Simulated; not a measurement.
# Calculations on C2H7BOSi

Part 1: Relaxation

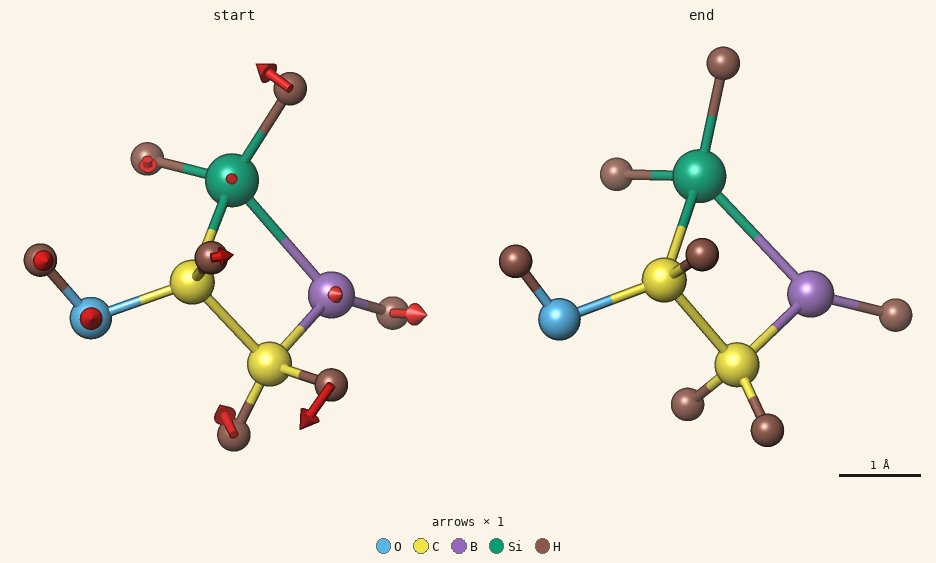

The structure of C2H7BOSi before (left) and after (right) a relaxation, at one scale. The red arrows give the displacements, at their true length.

A ball-and-stick model, seen at a tilt.

The run was meant to prepare an end point of a later path (torsion) calculation, from a guessed geometry; whether the relaxed structure still is that end point isn't judged here.

Theory: RKS B3LYP-D4/def2-SVP. Set-up: no spin polarisation; force threshold 0.015 eV/Å; at most 40 steps.

Summarise the run.

The largest move after the best rigid fit is that of an H atom, 0.74 Å. By element the largest moves are H 0.74 Å, O 0.44 Å, B 0.23 Å, Si 0.11 Å, C 0.08 Å. Near-neighbour distances that change, for instance: C–Si 1.844 → 1.954 Å, H–O 1.053 → 0.966 Å, B–Si 1.954 → 2.033 Å, C–H 1.050 → 1.120 Å. Bond angles that change, for instance: B–C–H 108.1° → 123.4°, B–C–H 113.9° → 99.1°, B–Si–H 110.7° → 124.7°. Among other motions, torsion angles change about C–Si by about 20°. After 16 accepted moves (18 points after the start) the energy has fallen by 22.5 kcal/mol. The largest force component goes from 4.2 to 0.0089 eV/Å. The line search rejected the trial steps at points 5, 13 of the run, counted from 0.

Part 2: Relaxation

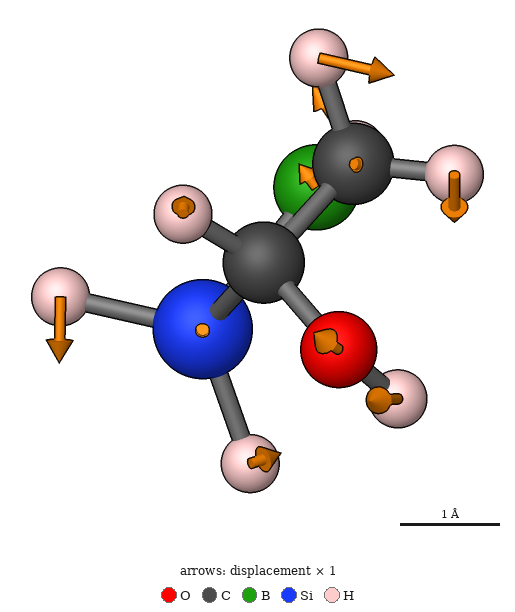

A relaxation of C2H7BOSi. The starting structure is drawn; orange arrows show the displacements, at their true length. The two geometries are superimposed by the best rigid fit.

The picture is a ball-and-stick view, seen from a free direction.

The run was meant to prepare an end point of a later path (torsion) calculation, from a guessed geometry; whether the relaxed structure still is that end point isn't judged here.

Computed with RKS B3LYP-D4/def2-SVP. (no spin polarisation; force threshold 0.015 eV/Å; at most 40 steps)

### Which element moves most?

Hydrogen: up to 0.81 Å, against 0.47 Å for oxygen.

### What did the optimiser do to the structure, and how much energy did it gain?

The largest move after the best rigid fit is that of an H atom, 0.81 Å. By element the largest moves are H 0.81 Å, O 0.47 Å, B 0.31 Å, C 0.15 Å, Si 0.12 Å. Some distances before and after: C–Si 1.844 → 1.948 Å, H–O 1.053 → 0.966 Å, B–Si 1.954 → 2.034 Å, C–H 1.050 → 1.119 Å. Among the angles between lasting bonds that change: B–Si–H 110.7° → 127.5°, B–C–H 108.1° → 122.6°, B–C–H 113.9° → 100.2°. Among other motions, torsion angles change about B–C by about 30°, C–Si by about 25°, B–Si by about 25°. Over 16 accepted moves (20 points after the start) the energy falls by 1.154 eV. The largest force component goes from 4.5 to 0.0094 eV/Å. The line search rejected the trial steps at points 6, 10, 15, 16 of the run, counted from 0.

Part 3: Path

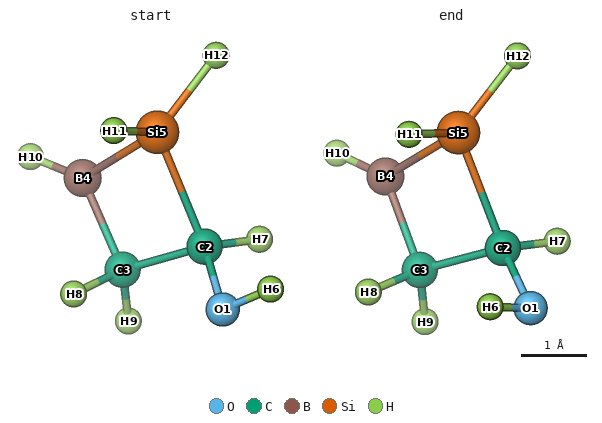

The two relaxed end points of a path for C2H7BOSi. A ball-and-stick model, seen from a free direction.

The calculation used an electronic-structure code, RKS B3LYP-D4/def2-SVP.

Input file:
```yaml
crystal:
  periodic: [false, false, false]
  atoms:
    - { symbol: O, position_ang: [-1.320703, 0.299044, 1.532319] }
    - { symbol: C, position_ang: [-0.104902, 0.264056, 0.81287] }
    - { symbol: C, position_ang: [0.195299, -1.148202, 0.260846] }
    - { symbol: B, position_ang: [0.906016, -0.827126, -1.101715] }
    - { symbol: Si, position_ang: [0.102847, 1.03632, -0.969525] }
    - { symbol: H, position_ang: [-1.507271, 1.215248, 1.77314] }
    - { symbol: H, position_ang: [0.750791, 0.579143, 1.448127] }
    - { symbol: H, position_ang: [-0.773389, -1.547964, -0.133725] }
    - { symbol: H, position_ang: [0.561814, -1.90759, 0.972798] }
    - { symbol: H, position_ang: [1.603274, -1.526991, -1.7874] }
    - { symbol: H, position_ang: [-1.212677, 1.198939, -1.663022] }
    - { symbol: H, position_ang: [0.8759, 2.309926, -1.110513] }
basis:
  gaussian: { orbitals: def2-SVP }
hamiltonian:
  xc: b3lyp
  dispersion: d4
neb:
  order_check: false
  images: 9
  f_tol: 0.05
  max_iterations: 38
  initial_path: idpp
  final_atoms:
    - { symbol: O, position_ang: [-1.04698474, 0.59607015, 1.7561449] }
    - { symbol: C, position_ang: [0.01160572, 0.33912559, 0.86489318] }
    - { symbol: C, position_ang: [0.15526197, -1.1068583, 0.29844876] }
    - { symbol: B, position_ang: [0.8501142, -0.82195247, -1.0855778] }
    - { symbol: Si, position_ang: [0.165628, 1.0866919, -0.92757293] }
    - { symbol: H, position_ang: [-1.87374799, 0.57922947, 1.25725188] }
    - { symbol: H, position_ang: [0.93745803, 0.58016869, 1.41645229] }
    - { symbol: H, position_ang: [-0.85017971, -1.45070443, -0.05154196] }
    - { symbol: H, position_ang: [0.51058488, -1.88862475, 0.99219825] }
    - { symbol: H, position_ang: [1.49004596, -1.55545911, -1.79080261] }
    - { symbol: H, position_ang: [-1.20013509, 1.23702059, -1.52927204] }
    - { symbol: H, position_ang: [0.92734776, 2.35009568, -1.16642192] }
```

Command:
```bash
dft run input.yaml --threads 2 --pin off --max-ram 3072MiB --backend cpu --events-out ev --progress --plain --runs-dir out
```

Predict the minimum-energy path and its barrier.

Answer. The energy climbs by 0.035 eV to image 5 and then falls by 0.041 eV, so the end point sits at −0.006 eV. The motion is a rotation about the O1–C2 bond by about 105°. No bond forms or breaks between the ends. Among the angles between lasting bonds that change up to the highest image: O1–C2–C3 111.8° → 114.8°, O1–C2–H7 111.4° → 109.2°. The band converged in 4 iterations, with a climbing image at the top. At the top, the vibrational analysis gives one imaginary mode (276i cm⁻¹), as a transition state must have.

Energies of the converged images:

| image | path (Å) | E (eV) |
| --- | --- | --- |
| 0 | 0.00 | 0.000 |
| 1 | 0.13 | 0.003 |
| 2 | 0.26 | 0.011 |
| 3 | 0.39 | 0.022 |
| 4 | 0.53 | 0.032 |
| 5 | 0.66 | 0.035 |
| 6 | 0.78 | 0.030 |
| 7 | 0.91 | 0.018 |
| 8 | 1.04 | 0.006 |
| 9 | 1.17 | -0.003 |
| 10 | 1.30 | -0.006 |

The geometry at the top of the path:

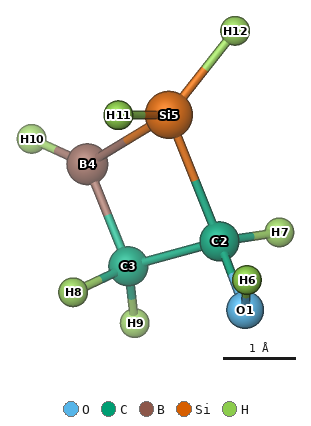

Wall-clock times: B3LYP-D4/def2-SVP relaxation (2 runs, 12 atoms), 61 to 67 s each; B3LYP-D4/def2-SVP path search (12 atoms), 2.1 min; B3LYP-D4/def2-SVP vibrational analysis, 2.3 min. They ran on 2 threads of Arm Neoverse V2. The times give a sense of scale, and aren't a controlled comparison. The hosts were shared, so the times are rough. The program was a development build.
